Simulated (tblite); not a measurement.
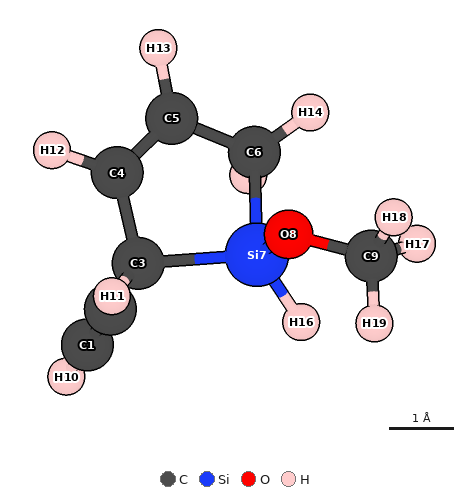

The input geometry (ball-and-stick view, seen at a tilt; atoms are numbered from 1 in the order of the input).

**Run report: C7H10OSi, geometry relaxation (part 1 of 2)**

- system: C7H10OSi
- method: GFN2-xTB geometry optimisation, gas phase (tblite 0.8.0)

It belongs to a series of runs on one base structure; here: constitutional isomer.

## Input file
```
{"job": {"kind": "relax", "xc": "GFN2-xTB", "basis": "xTB"}, "charge": 0, "multiplicity": 1}
C     -2.914800     0.442300    -1.932100
C     -2.044700    -0.136700    -1.339700
C     -0.980200    -0.854400    -0.581300
C     -1.351900    -1.019000     0.822800
C     -0.991600    -0.153300     1.704300
C     -0.221900     1.008000     1.226300
Si     0.504500     0.256400    -0.360300
O      1.864900    -0.715300     0.007500
C      3.080400    -0.145800    -0.268500
H     -3.699600     0.955300    -2.457900
H     -0.741900    -1.797300    -1.101900
H     -1.949700    -1.942100     1.132400
H     -1.250600    -0.244600     2.795800
H      0.556200     1.385300     1.892900
H     -0.928400     1.791700     0.847300
H      0.692600     1.225700    -1.393200
H      3.119400     0.960900    -0.055500
H      3.863800    -0.630900     0.368700
H      3.383600    -0.377000    -1.315200
```

The first line tells a small driver script what to run in tblite; the rest is the geometry in Å.

Machine: 1 CPU thread, shared host.

Run as:
```bash
OMP_NUM_THREADS=1 python <driver script> task.json out
```

## Output
```
step      E/eV     max force
  0    -701.78760    4.213
  1    -702.09783    2.761
  2    -702.18344    2.728
  3    -702.19524    2.366
  4    -702.26438    0.755
  5    -702.29062    0.404
  6    -702.32785    0.708
  7    -702.34430    0.395
  8    -702.35907    0.262
  9    -702.37110    0.301
 10    -702.38228    0.336
 11    -702.38995    0.280
 12    -702.39585    0.196
 13    -702.40118    0.196
 14    -702.40696    0.228
 15    -702.41253    0.221
 16    -702.41748    0.262
 17    -702.42277    0.250
 18    -702.42871    0.214
 19    -702.43368    0.158
 20    -702.43696    0.134
 21    -702.43931    0.137
 22    -702.44182    0.151
 23    -702.44539    0.165
 24    -702.44991    0.163
 25    -702.45389    0.137
 26    -702.45660    0.110
 27    -702.45857    0.093
 28    -702.45997    0.080
 29    -702.46113    0.072
 30    -702.46220    0.066
 31    -702.46309    0.068
 32    -702.46394    0.069
 33    -702.46501    0.075
 34    -702.46663    0.097
 35    -702.46909    0.118
 36    -702.47226    0.166
 37    -702.47543    0.179
 38    -702.47806    0.168
 39    -702.48040    0.151
 40    -702.48285    0.109
 41    -702.48516    0.121
 42    -702.48721    0.101
 43    -702.48887    0.089
 44    -702.49018    0.091
 45    -702.49140    0.087
 46    -702.49255    0.121
 47    -702.49404    0.086
 48    -702.49625    0.123
 49    -702.49746    0.116
 50    -702.49938    0.107
 51    -702.50105    0.117
 52    -702.50276    0.098
 53    -702.50417    0.067
 54    -702.50540    0.084
 55    -702.50639    0.103
 56    -702.50706    0.052
 57    -702.50732    0.149
 58    -702.50763    0.051
 59    -702.50783    0.042
 60    -702.50811    0.066
 61    -702.50827    0.050
 62    -702.50844    0.031
 63    -702.50855    0.028
 64    -702.50868    0.044
 65    -702.50881    0.045
 66    -702.50896    0.030
 67    -702.50913    0.033
 68    -702.50933    0.055
 69    -702.50960    0.070
 70    -702.50995    0.065
 71    -702.51034    0.060
 72    -702.51077    0.066
 73    -702.51123    0.060
 74    -702.51175    0.068
 75    -702.51230    0.062
 76    -702.51278    0.047
 77    -702.51312    0.034
 78    -702.51333    0.031
 79    -702.51351    0.033
 80    -702.51374    0.030
 81    -702.51401    0.028
 82    -702.51425    0.028
 83    -702.51440    0.026
 84    -702.51449    0.025
 85    -702.51457    0.023
 86    -702.51469    0.024
 87    -702.51488    0.033
 88    -702.51511    0.040
 89    -702.51536    0.049
 90    -702.51564    0.041
 91    -702.51603    0.057
 92    -702.51653    0.065
 93    -702.51715    0.063
 94    -702.51785    0.069
 95    -702.51866    0.071
 96    -702.51968    0.088
 97    -702.52084    0.097
 98    -702.52166    0.079
 99    -702.52210    0.115
100    -702.52283    0.076
101    -702.52319    0.062
102    -702.52400    0.072
103    -702.52504    0.079
104    -702.52595    0.071
105    -702.52656    0.049
106    -702.52686    0.063
107    -702.52723    0.053
108    -702.52775    0.051
109    -702.52866    0.062
110    -702.52915    0.049
111    -702.52950    0.033
112    -702.52974    0.067
113    -702.52996    0.044
114    -702.53025    0.054
115    -702.53054    0.031
116    -702.53068    0.028
117    -702.53075    0.032
118    -702.53084    0.022
119    -702.53093    0.024
120    -702.53106    0.021
121    -702.53115    0.031
122    -702.53123    0.025
123    -702.53129    0.027
124    -702.53138    0.025
125    -702.53147    0.015
126    -702.53159    0.022
127    -702.53171    0.035
128    -702.53187    0.041
129    -702.53207    0.050
130    -702.53246    0.043
131    -702.53297    0.048
132    -702.53289    0.130
133    -702.53359    0.038
134    -702.53376    0.022
135    -702.53392    0.028
136    -702.53402    0.025
137    -702.53421    0.025
138    -702.53437    0.024
139    -702.53466    0.033
140    -702.53507    0.041
141    -702.53558    0.043
142    -702.53580    0.064
143    -702.53512    0.150
144    -702.53649    0.057
145    -702.53672    0.053
146    -702.53733    0.038
147    -702.53771    0.039
148    -702.53817    0.042
149    -702.53832    0.101
150    -702.53898    0.051
151    -702.53928    0.037
152    -702.53960    0.043
153    -702.53975    0.026
154    -702.53985    0.020
155    -702.54008    0.035
156    -702.54020    0.031
157    -702.54039    0.042
158    -702.54054    0.042
159    -702.54068    0.031
160    -702.54084    0.028
161    -702.54101    0.030
162    -702.54116    0.019
163    -702.54126    0.024
164    -702.54134    0.024
165    -702.54143    0.027
166    -702.54154    0.020
167    -702.54165    0.025
168    -702.54177    0.038
169    -702.54190    0.045
170    -702.54203    0.032
171    -702.54213    0.028
172    -702.54223    0.026
173    -702.54236    0.026
174    -702.54256    0.033
175    -702.54278    0.031
176    -702.54300    0.032
177    -702.54320    0.033
178    -702.54337    0.036
179    -702.54349    0.022
180    -702.54355    0.013
181    -702.54357    0.009
```

## Trajectory as extended XYZ (Å, eV, eV/Å), 12 of the 182 frames kept, from step=0 to step=181
```
19
Properties=species:S:1:pos:R:3:forces:R:3 step=0 energy=-701.78760
C    -2.9148    0.4423   -1.9321   -0.2460   0.1530  -0.1160
C    -2.0447   -0.1367   -1.3397    0.5470  -0.5470   0.4030
C    -0.9802   -0.8544   -0.5813   -0.7060   0.1870  -1.9150
C    -1.3519   -1.0190    0.8228   -2.1790  -3.6030   0.1540
C    -0.9916   -0.1533    1.7043    0.0590   1.1660   3.0970
C    -0.2219    1.0080    1.2263    0.3100   0.8800  -1.0600
Si    0.5045    0.2564   -0.3603    1.6120  -0.7960   0.5990
O     1.8649   -0.7153    0.0075   -1.9930   1.1290  -0.5240
C     3.0804   -0.1458   -0.2685    1.8980   0.1650   0.1480
H    -3.6996    0.9553   -2.4579    0.6880  -0.4370   0.4460
H    -0.7419   -1.7973   -1.1019   -0.3680   0.1920   0.2260
H    -1.9497   -1.9421    1.1324    0.6730   1.2270  -0.5370
H    -1.2506   -0.2446    2.7958    0.2530   0.1240  -1.2000
H     0.5562    1.3853    1.8929   -0.6160   0.2000   0.2040
H    -0.9284    1.7917    0.8473    0.6480  -0.2420   0.8840
H     0.6926    1.2257   -1.3932    0.2650   0.3980  -0.6020
H     3.1194    0.9609   -0.0555   -0.0330  -1.0130  -0.4170
H     3.8638   -0.6309    0.3687   -0.5740   0.3070  -0.2310
H     3.3836   -0.3770   -1.3152   -0.2350   0.5080   0.4400
19
Properties=species:S:1:pos:R:3:forces:R:3 step=16 energy=-702.41748
C    -2.8820    0.4002   -1.8871   -0.0180  -0.0050  -0.0140
C    -2.0271   -0.2126   -1.3151   -0.0150  -0.0200  -0.0360
C    -0.9792   -0.8882   -0.5872   -0.0300   0.0000   0.0000
C    -1.3990   -1.0663    0.8455   -0.1220  -0.0250  -0.0080
C    -1.0403   -0.1386    1.7152    0.0000  -0.0190   0.0300
C    -0.2354    1.0206    1.2115    0.0210   0.0030   0.0400
Si    0.4893    0.3167   -0.4092    0.0810   0.0210   0.0240
O     1.8289   -0.5682   -0.1804    0.0330  -0.1790   0.0160
C     3.1541   -0.1415   -0.2971    0.0110  -0.0180   0.0120
H    -3.6332    0.9149   -2.4074   -0.0200  -0.0150   0.0080
H    -0.7888   -1.8518   -1.0607    0.0950  -0.0120  -0.0270
H    -2.0091   -1.9142    1.1060   -0.0500  -0.1090   0.0320
H    -1.2908   -0.1919    2.7638   -0.0730   0.0380   0.0160
H     0.4720    1.3474    1.9706    0.0950   0.0670  -0.0090
H    -0.9121    1.8536    1.0155    0.0510   0.0490   0.0080
H     0.7235    1.2471   -1.5023   -0.1390   0.1940  -0.1080
H     3.2478    0.9208   -0.0754    0.0480   0.0320   0.0050
H     3.7656   -0.7128    0.4000    0.0050  -0.0290   0.0420
H     3.5058   -0.3260   -1.3135    0.0290   0.0250  -0.0300
19
Properties=species:S:1:pos:R:3:forces:R:3 step=33 energy=-702.46501
C    -2.8847    0.3244   -1.8821   -0.0170  -0.0130  -0.0220
C    -2.0081   -0.2828   -1.3371   -0.0130   0.0210  -0.0310
C    -0.9424   -0.8987   -0.5821   -0.0620   0.0000  -0.0020
C    -1.4224   -1.0394    0.8378   -0.0190  -0.0150  -0.0100
C    -1.0795   -0.1016    1.7039    0.0160  -0.0270   0.0150
C    -0.1901    1.0144    1.2377   -0.0080  -0.0300   0.0320
Si    0.4799    0.3656   -0.4317   -0.0440   0.0300   0.0280
O     1.8329   -0.5237   -0.3722   -0.0440  -0.0390  -0.0210
C     3.1801   -0.1612   -0.3126   -0.0060   0.0300  -0.0110
H    -3.6545    0.8262   -2.3876   -0.0170  -0.0380  -0.0170
H    -0.6934   -1.8650   -1.0235    0.0280   0.0050   0.0070
H    -2.0706   -1.8662    1.0875   -0.0100   0.0000  -0.0040
H    -1.4158   -0.1109    2.7312    0.0140   0.0190   0.0000
H     0.5493    1.2533    2.0027    0.0340   0.0220  -0.0180
H    -0.8017    1.9078    1.0944    0.0580   0.0190   0.0270
H     0.4893    1.3959   -1.4716    0.0670   0.0110  -0.0060
H     3.3100    0.8812   -0.0251   -0.0260   0.0490   0.0510
H     3.6761   -0.8025    0.4165    0.0330  -0.0090   0.0050
H     3.6358   -0.3073   -1.2935    0.0160  -0.0340  -0.0240
19
Properties=species:S:1:pos:R:3:forces:R:3 step=49 energy=-702.49746
C    -2.9751    0.1550   -1.9890    0.0010   0.0080   0.0050
C    -2.0524   -0.3205   -1.3922    0.0530   0.0400  -0.0560
C    -0.9621   -0.8299   -0.5975   -0.0430  -0.0370   0.0390
C    -1.4609   -0.9521    0.8202   -0.0050   0.0040   0.0480
C    -1.0524   -0.0695    1.7156    0.0230   0.0470   0.0140
C    -0.0637    0.9827    1.2989   -0.0150   0.0400   0.0250
Si    0.4729    0.4169   -0.4451    0.0100  -0.0130   0.0190
O     1.7931   -0.5289   -0.5119    0.0610   0.0990   0.0000
C     3.1280   -0.1557   -0.3108    0.0100  -0.0360  -0.0040
H    -3.7785    0.5622   -2.5253   -0.0180  -0.0230  -0.0300
H    -0.6510   -1.8011   -0.9912   -0.0300  -0.0070  -0.0080
H    -2.1763   -1.7309    1.0439   -0.0010   0.0270  -0.0040
H    -1.4083   -0.0639    2.7373    0.0270  -0.0500  -0.0220
H     0.7397    1.0682    2.0355   -0.0340  -0.0400  -0.0410
H    -0.5641    1.9541    1.2782    0.0200  -0.0270   0.0220
H     0.5452    1.5290   -1.3935   -0.0380  -0.0080  -0.0340
H     3.2123    0.8678    0.0563   -0.0040  -0.0260   0.0200
H     3.5680   -0.8404    0.4161    0.0350   0.0230   0.0020
H     3.6758   -0.2340   -1.2532   -0.0520  -0.0200   0.0060
19
Properties=species:S:1:pos:R:3:forces:R:3 step=66 energy=-702.50896
C    -3.0029    0.0783   -2.0620    0.0000  -0.0070   0.0000
C    -2.0654   -0.3199   -1.4323    0.0220  -0.0080   0.0100
C    -0.9867   -0.7896   -0.5967   -0.0040  -0.0150   0.0260
C    -1.4943   -0.8954    0.8193   -0.0170   0.0130   0.0090
C    -1.0384   -0.0518    1.7287    0.0100   0.0040   0.0100
C    -0.0061    0.9643    1.3315    0.0000  -0.0070  -0.0010
Si    0.4583    0.4500   -0.4478   -0.0020  -0.0070  -0.0050
O     1.7893   -0.4766   -0.5473   -0.0050  -0.0090  -0.0100
C     3.1271   -0.1460   -0.3034   -0.0150   0.0050  -0.0140
H    -3.8173    0.4134   -2.6315    0.0170   0.0110  -0.0190
H    -0.6706   -1.7722   -0.9596    0.0020   0.0020  -0.0160
H    -2.2460   -1.6422    1.0326    0.0080   0.0130   0.0090
H    -1.3764   -0.0684    2.7557   -0.0070  -0.0010  -0.0050
H     0.8300    0.9440    2.0340   -0.0040   0.0010   0.0070
H    -0.4372    1.9647    1.3949   -0.0060  -0.0090   0.0080
H     0.4739    1.5663   -1.3944    0.0000   0.0060  -0.0010
H     3.2268    0.8600    0.1056    0.0040  -0.0090   0.0110
H     3.5404   -0.8668    0.4054    0.0020   0.0200  -0.0190
H     3.6857   -0.2030   -1.2401   -0.0040  -0.0030   0.0020
```

Run time: the GFN2-xTB geometry optimisation behind this (19 atoms in its input) took 8.7 s of wall time on one thread of Intel Xeon at 2.5 GHz, with a peak memory of 0.18 GiB. The machine was shared with other jobs.
